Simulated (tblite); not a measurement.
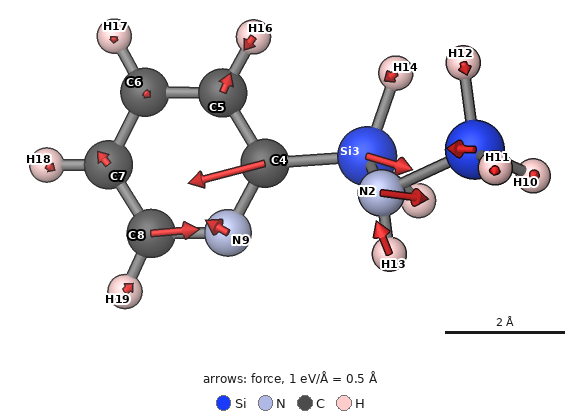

Starting geometry of C$_{5}$H$_{10}$N$_{2}$Si$_{2}$ with the computed forces as red arrows. A ball-and-stick model, seen at a tilt.

Method: GFN2-xTB geometry optimisation, gas phase (tblite). 

Is this structure relaxed? If not, where do the atoms go?

Answer. It isn't relaxed: the largest force vector, on a C atom, is 2.76 eV/Å. The final displacements have little in common with the starting forces (cosine between the two patterns 0.12). Over 187 geometry steps the energy falls by 83.5 kJ/mol. An H atom moves most after the best rigid fit: 2.26 Å. By element the largest moves are H 2.26 Å, Si 1.02 Å, N 0.85 Å, C 0.72 Å. Some distances before and after: N–Si 1.817 → 1.729 Å, N–Si 1.791 → 1.720 Å, C–Si 1.825 → 1.890 Å, C–N 1.363 → 1.320 Å. Bond angles that change, for instance: Si–N–Si 104.3° → 129.9°, N–Si–C 113.5° → 104.7°, Si–N–H 108.2° → 116.2°. Among other motions, torsion angles change about C–Si by about 75°. The run took 1.8 s on 1 thread of Arm Neoverse V1, with other jobs on the host.
